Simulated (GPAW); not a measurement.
Property calculation, with input and output: Sn₂H₆

Sn₂H₆, computed with revPBE/real-space grid, scalar-relativistic datasets (GPAW 26.7.0).

The geometry comes from this level: GFN2-xTB.

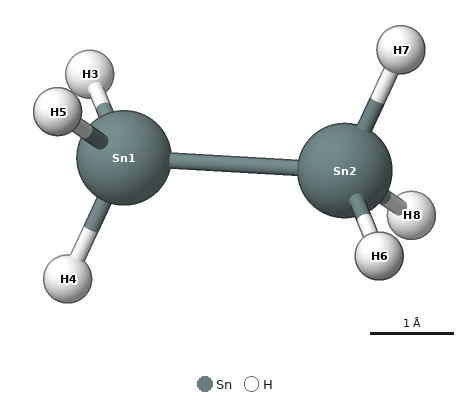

**Figure 1.** The structure as given in the input (ball-and-stick view, seen at a tilt; atoms are numbered from 1 in the order of the input). Sticks mark near contacts.

### Input (calc.py)
```python
import numpy as np
from ase import Atoms
from ase.units import Debye
from gpaw import GPAW

molecule = Atoms(["Sn", "Sn", "H", "H", "H", "H", "H", "H"],
    positions=[[ -0.737880,   0.490030,  -1.027510],
               [  0.739680,  -0.489330,   1.026520],
               [ -0.580040,  -0.406290,  -2.419590],
               [ -2.366780,   0.523730,  -0.691230],
               [ -0.322140,   2.049270,  -1.433300],
               [  0.559390,   0.391310,   2.426680],
               [  2.370560,  -0.504310,   0.697820],
               [  0.337210,  -2.054400,   1.420610]])
molecule.center(vacuum=4.5)

calc = GPAW(mode="fd", h=0.18, xc="revPBE", maxiter=100, symmetry="off", txt="gs.txt")
molecule.calc = calc

energy = molecule.get_potential_energy()
print(f"Energy                  {energy:.5f} eV")
forces = molecule.get_forces()
print("Forces (eV/Ang)")
for symbol, f in zip(molecule.symbols, forces):
    print(f'{symbol:2} {f[0]:9.4f} {f[1]:9.4f} {f[2]:9.4f}')
dipole = molecule.get_dipole_moment() / Debye
print(f"Dipole                  {np.linalg.norm(dipole):.3f} D")
homo, lumo = calc.get_homo_lumo()
print(f"HOMO = {homo:.3f} eV")
print(f"LUMO                    {lumo:.3f} eV")
print(f"Gap = {lumo - homo:.3f} eV")
```

Hardware: 1 thread of Arm Neoverse V2, 24 GiB of memory available, shared host.

Launch command:
```bash
OMP_NUM_THREADS=1 python calc.py
```

### The program's output
```
Energy                  -25.45141 eV
Forces (eV/Ang)
Sn    0.0786   -0.0503    0.1133
Sn   -0.0820    0.0630   -0.1027
H     0.1577   -0.5640   -0.7180
H    -0.8828   -0.0239    0.2874
H     0.3040    0.8543   -0.1395
H    -0.1600    0.5504    0.7184
H     0.8842    0.0350   -0.2759
H    -0.3083   -0.8692    0.1362
Dipole                  0.007 D
HOMO = -6.937 eV
LUMO                    -1.219 eV
Gap = 5.718 eV
```

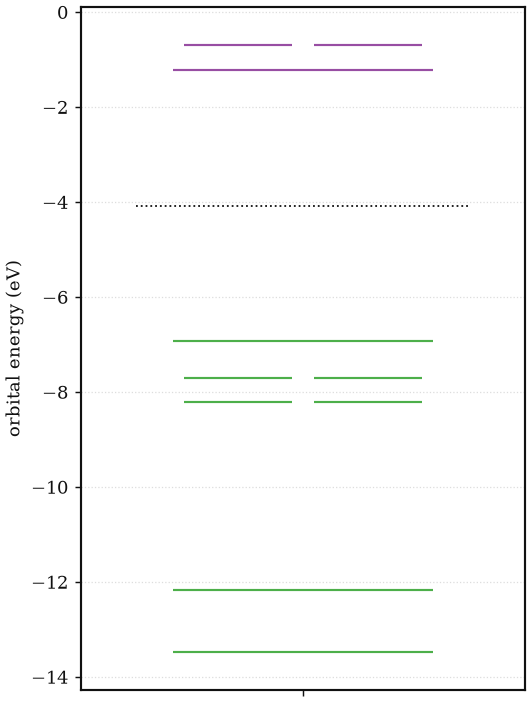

**Figure 2.** Orbital energies near the frontier; the dotted line parts filled from empty levels, and levels within 0.02 eV of each other stand side by side. Highest filled −6.94 eV, lowest empty −1.22 eV, 5.72 eV apart.

### Summary

- outcome: converged
- energy relative to the program's reference atoms: −25.4514 eV
- largest force: 0.932 eV/Å
- HOMO: −6.94 eV
- LUMO: −1.22 eV
- dipole moment: 0.01 D
- wall time: 46 s
- peak memory: 1.3 GiB
